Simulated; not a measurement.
Sc: single-point calculation

Sc (1 atom in the cell), set up with DFT, PBE, dispersion d4, plane waves, norm-conserving potentials.

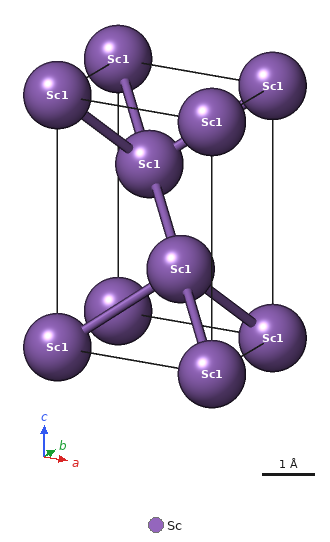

**Figure 1.** The input geometry (ball-and-stick view of the cell 3 times as large as that of the calculation, set on its symmetry axes, seen slightly off an axis; atoms are numbered from 1 in the order of the input).

The input
```yaml
crystal:
  lattice:
    - [2.9684644294, -0.0593692886, -0.0593692886]
    - [-0.0593692886, 2.9684644294, -0.0593692886]
    - [-0.0593692886, -0.0593692886, 2.9684644294]
  atoms:
    - { symbol: Sc, position: [0.0, 0.0, 0.0] }
kpoints:
  mp_grid: { grid: [15, 15, 15] }
scf:
  occupations: { method: fermi_dirac, width: 0.05 }
hamiltonian:
  xc: pbe
  pseudopotentials: { kind: nc, accuracy: standard }
  dispersion: d4
output:
  forces: true
  stress: true
  eigenvalues: true
  efg: { contact_densities: true }
```

Hardware: 1 thread of Arm Neoverse V2, 24 GiB of memory available, shared host.

Run as:
```bash
dft run input.yaml --threads 1 --pin off --max-ram 2048MiB --backend cpu --events-out ev --progress --plain --runs-dir out
```

The program's output
```
Error: output.efg without hamiltonian.pseudopotentials.kind: paw|paw_fr|all_electron or hamiltonian.pseudopotentials.kind: all_electron — the all-electron EFG reconstruction needs the PAW one-centre densities; drop the efg request, or set kind: paw (paw_fr under spin-orbit coupling) (under a functional that reads the kinetic-energy density, kind: paw is refused in some combinations and carries risks of its own in the rest: see hamiltonian.xc for the refusals and hamiltonian.pseudopotentials.kind for the risks, both in the input reference; kind: paw is refused beside gw.static_remainder)
```

What the run reported

| quantity | value |
| --- | --- |
| outcome | refused by the program |
| space group (tolerance 0.01 Å) | R-3m (166) |

What went wrong

Settings chosen away from the usual ones: hamiltonian.pseudopotentials = {"kind": "nc", "accuracy": "standard"}, hamiltonian.dispersion = "d4", kpoints.mp_grid.grid = [15, 15, 15]. The program refused the input: “output.efg without hamiltonian.pseudopotentials.kind: paw|paw_fr|all_electron or hamiltonian.pseudopotentials.kind: all_electron — the all-electron EFG reconstruction needs the PAW one-centre densities …”

Time and hardware: the run behind this lasted 0.02 s of wall time on one thread of Arm Neoverse V2. The machine was shared, and the program was a development build.
